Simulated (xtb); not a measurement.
**SiN3H7 (SMILES N[SiH](N)N) at GFN2-xTB**

Aim: a geometry optimisation of SiN3H7. 

Program for the calculation: xtb 6.7.1 later snapshot.

5 further runs of the same task are left out: 5 set aside as unsound or not needed.

### Step 1. The system as given

SiN3H7: 11 atoms, total charge 0, spin state singlet. SMILES: `N[SiH](N)N`. The coordinates come from a GFN2-xTB relaxation. This is one conformer, not always the lowest. The run starts from this shape.

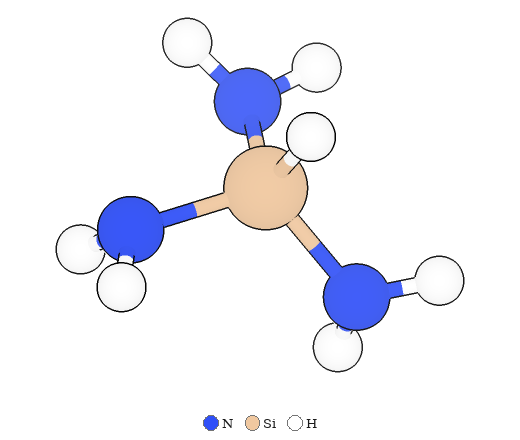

Viewed from a chosen angle; nitrogen blue, silicon light orange, hydrogen white.

### Step 2. A geometry optimisation at GFN2-xTB

Contents of mol.coord:

```
$coord
     -2.320432502950      1.843881368842     -0.205866764017  n
      0.656793211875      0.487624929198     -0.038852769122  si
      0.743663921824     -0.689712240966      2.999335510484  n
      1.066410246649     -1.777117344859     -2.366674101220  n
     -2.836932447333      2.638171053545     -1.856391355787  h
     -2.837423776126      2.983140557595      1.227641679602  h
      2.838028488485      2.168328447179     -0.314639399750  h
      2.268842979748     -1.720293280292      3.474185891079  h
     -0.827454378190     -1.540221277876      3.655958647007  h
      1.437306793129     -1.184253567780     -4.135495548392  h
     -0.188821434373     -3.209548644587     -2.439220687144  h
$end
```

Run with:

```sh
xtb mol.coord --chrg 0 -o vtight --gfn 2 -P 1 | tee mol.out
```

Output:

```text
* xtb version 6.7.1
[...]
          :  # basis functions                  29          :
[...]
          :  # electrons                        26          :
[...]
          :  Hamiltonian                  GFN2-xTB          :
[...]
          :  net charge                          0          :
          :  unpaired electrons                  0          :
[...]
   *** convergence criteria satisfied after 10 iterations ***
[...]
   *** GEOMETRY OPTIMIZATION CONVERGED AFTER 9 ITERATIONS ***
[...]
   *** convergence criteria satisfied after 3 iterations ***
[...]
         ::                     SUMMARY                     ::
         :::::::::::::::::::::::::::::::::::::::::::::::::::::
         :: total energy             -14.102771091825 Eh    ::
         :: gradient norm              0.000085769584 Eh/a0 ::
         :: HOMO-LUMO gap              6.980165769950 eV    ::
         ::.................................................::
         :: SCC energy               -14.273511605287 Eh    ::
         :: -> isotropic ES            0.052727929299 Eh    ::
         :: -> anisotropic ES          0.007088558842 Eh    ::
         :: -> anisotropic XC          0.005608294849 Eh    ::
         :: -> dispersion             -0.005629550506 Eh    ::
         :: repulsion energy           0.170740513462 Eh    ::
         :: add. restraining           0.000000000000 Eh    ::
         :: total charge              -0.000000000000 e     ::
         :::::::::::::::::::::::::::::::::::::::::::::::::::::
[...]
        13        2.0000           -0.3663219              -9.9681 (HOMO)
        14                         -0.1098055              -2.9880 (LUMO)
[...]
     #   Z          covCN         q      C6AA      α(0)
     1   7          2.541    -0.415    30.827     8.246
     2  14          3.381     0.514   108.314    20.587
     3   7          2.541    -0.424    31.094     8.281
     4   7          2.541    -0.426    31.139     8.287
     5   1          0.861     0.135     1.509     1.924
     6   1          0.861     0.145     1.432     1.875
     7   1          0.918    -0.095     5.397     3.633
     8   1          0.861     0.138     1.484     1.908
     9   1          0.861     0.147     1.423     1.868
    10   1          0.861     0.137     1.494     1.915
    11   1          0.861     0.145     1.437     1.878
[...]
     #   Z sym  total        # sym  WBO       # sym  WBO       # sym  WBO
 ---------------------------------------------------------------------------
     1   7      3.167 --     2      1.090     5      0.977     6      0.972
     2  14      4.119 --     1      1.090     3      1.076     4      1.070
                             7      0.865
     3   7      3.148 --     2      1.076     8      0.978     9      0.970
     4   7      3.144 --     2      1.070    10      0.975    11      0.969
     5   1      0.982 --     1      0.977
     6   1      0.979 --     1      0.972
     7   1      0.991 --     2      0.865
     8   1      0.981 --     3      0.978
     9   1      0.978 --     3      0.970
    10   1      0.981 --     4      0.975
    11   1      0.979 --     4      0.969
 ---------------------------------------------------------------------------
[...]
molecular dipole:
                 x           y           z       tot (Debye)
 q only:       -0.179       0.023      -0.131
   full:       -0.428      -0.033      -0.319       1.360
molecular quadrupole (traceless):
[...]
          | TOTAL ENERGY              -14.102771091825 Eh   |
          | GRADIENT NORM               0.000085769584 Eh/α |
          | HOMO-LUMO GAP               6.980165769950 eV   |
           -------------------------------------------------
[...]
```

Standard error:

```text
normal termination of xtb
```

Run time: 0.046 s. Hardware: 1 thread of Arm Neoverse V2, shared host.

Step by step:

| step | energy from the first frame kept (eV) |
| --- | --- |
| 0 | 0.0000 |
| 1 | -0.0001 |
| 2 | -0.0003 |
| 3 | -0.0004 |
| 4 | -0.0004 |
| 5 | -0.0005 |
| 6 | -0.0005 |
| 7 | -0.0005 |
| 8 | -0.0005 |

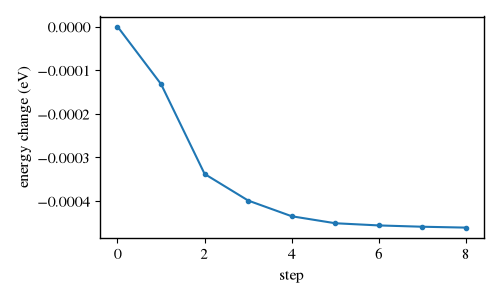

Energy along the run.

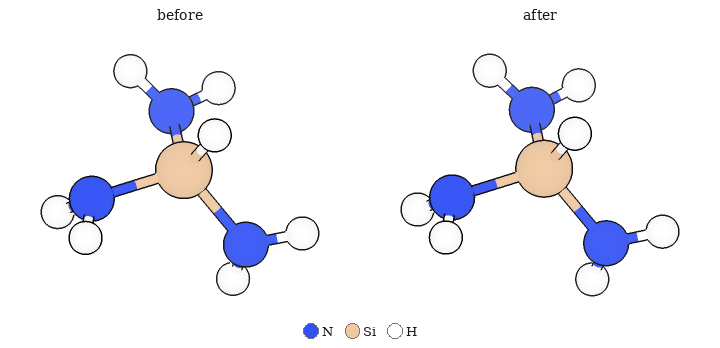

Before and after, at one scale.

After the run. Bond lengths: N1–Si2 1.734 Å, Si2–N3 1.725 Å, Si2–N4 1.732 Å, N1–H5 1.007 Å, N1–H6 1.007 Å, Si2–H7 1.464 Å, N3–H8 1.006 Å, N3–H9 1.007 Å, N4–H10 1.007 Å, N4–H11 1.008 Å. Some angles: N1–Si2–N3 102.8°, N1–Si2–N4 111.6°, N3–Si2–N4 114.0°, N1–Si2–H7 117.2°, N3–Si2–H7 107.0°, N4–Si2–H7 104.5°, Si2–N1–H5 117.5°, Si2–N1–H6 117.0°, Si2–N3–H8 116.9°, Si2–N3–H9 117.6°.

### Step 3. Outcome

Level: GFN2-xTB.

```
                      quantity          value
       total energy at the end   -14.10277 Eh
                 dipole moment         1.36 D
                   HOMO energy       -9.97 eV
                   LUMO energy       -2.99 eV
                 HOMO–LUMO gap        6.98 eV
             dispersion energy  -14.78 kJ/mol
mean polarisability (D4 model)     60.4 bohr³
```

**Reading.** At the final geometry: Bond lengths: N1–Si2 1.734 Å, Si2–N3 1.725 Å, Si2–N4 1.732 Å, N1–H5 1.007 Å, N1–H6 1.007 Å, Si2–H7 1.464 Å, N3–H8 1.006 Å, N3–H9 1.007 Å, N4–H10 1.007 Å, N4–H11 1.008 Å. Some angles: N1–Si2–N3 102.8°, N1–Si2–N4 111.6°, N3–Si2–N4 114.0°, N1–Si2–H7 117.2°, N3–Si2–H7 107.0°, N4–Si2–H7 104.5°, Si2–N1–H5 117.5°, Si2–N1–H6 117.0°, Si2–N3–H8 116.9°, Si2–N3–H9 117.6°. The optimisation took 9 steps and changed the energy by -0.000 eV.
